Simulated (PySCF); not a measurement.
# C4H13NSi2: what the fields show

```tsv
atom	x (Å)	y (Å)	z (Å)
Si	2.8405	-0.0415	-0.3621
C	1.2200	-1.0252	-0.2225
C	0.0592	-0.2302	0.3656
C	-1.2146	-1.0738	0.4809
N	-2.2996	-0.1514	0.7437
Si	-2.0852	1.4061	0.0587
C	-0.2984	1.0122	-0.4506
H	3.1032	0.6531	0.9002
H	2.7770	0.9335	-1.4529
H	3.9279	-0.9838	-0.6401
H	0.9302	-1.3948	-1.2094
H	1.3888	-1.9099	0.3972
H	0.3247	0.0937	1.3775
H	-1.3764	-1.6348	-0.4522
H	-1.1326	-1.7989	1.2983
H	-3.1831	-0.5869	0.9472
H	-2.2267	2.4289	1.0976
H	-2.9285	1.7256	-1.1014
H	-0.2456	0.7758	-1.5142
H	0.4139	1.8129	-0.2647
```

Geometry: GFN2-xTB, NEB image 0 of 0 to 8.

Theory: PySCF 2.14.0, PBE0/pcSseg-1, SCF density, gas phase, non-relativistic.

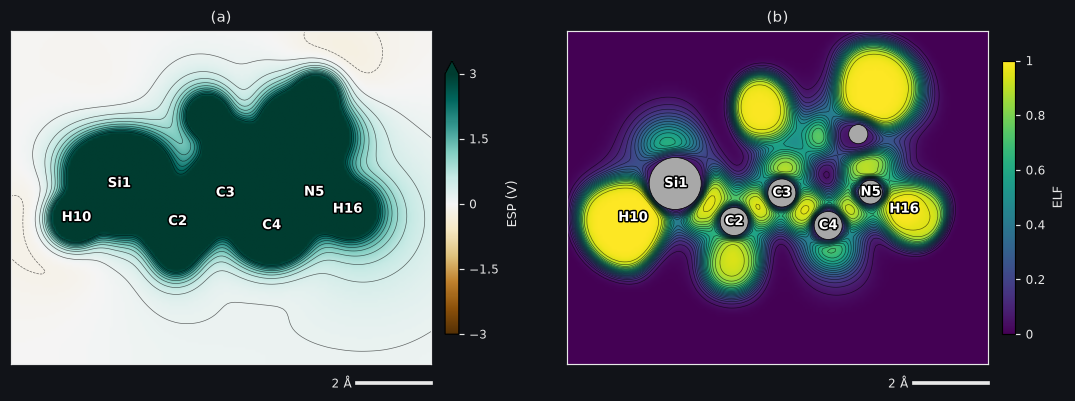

Figure 1. (a) molecular electrostatic potential; (b) ELF on the plane of atoms C4, N5 and H16. Grey discs cover the atomic cores in the ELF map.

### Read the bonding off the picture.

- The section cuts through Si, C, N and H sites.
- C–N (1.45 Å): the ELF peaks at about 0.90 between the atoms (a covalent bond).
- C–C (1.52 Å): the ELF peaks at about 0.95 between the atoms; localised, covalent bonding.
- C–Si (1.90 Å): the ELF peaks at about 0.95 between the atoms; a shared electron pair.
- N–H (1.01 Å): the ELF climbs to about 1 towards the hydrogen, as it does in any bond to H (a covalent bond by its length).
- Si–H (1.47 Å): the ELF climbs to about 1 towards the hydrogen.
- The potential has no marked negative region in this plane.

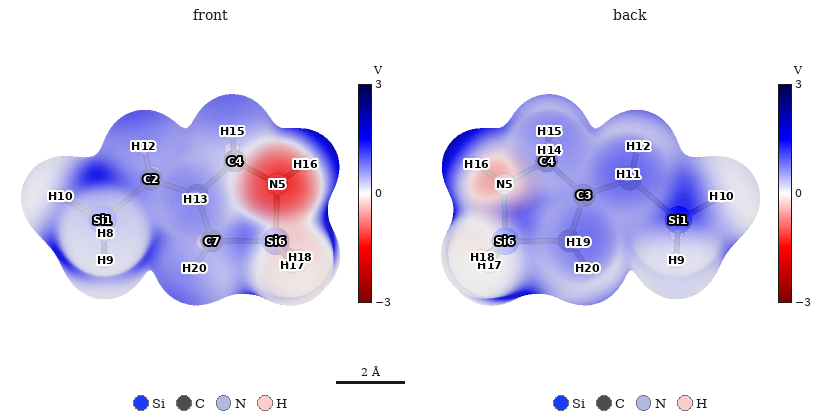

Figure 2. The molecular electrostatic potential painted on the density surface at 0.004 e/bohr³, seen from the front and from behind; the colour scale runs from red (negative) to blue (positive).

### Describe the electrostatic potential map.

The most negative region (about −1.4 V) lies over N5, the most positive (about +2.0 V) over Si6 and H16. N5 is a likely acceptor of a hydrogen bond.

Cost: the PBE0/pcSseg-1 NMR shielding run behind this (20 atoms in its input) took 1.8 min of wall time on one thread (processor not recorded).
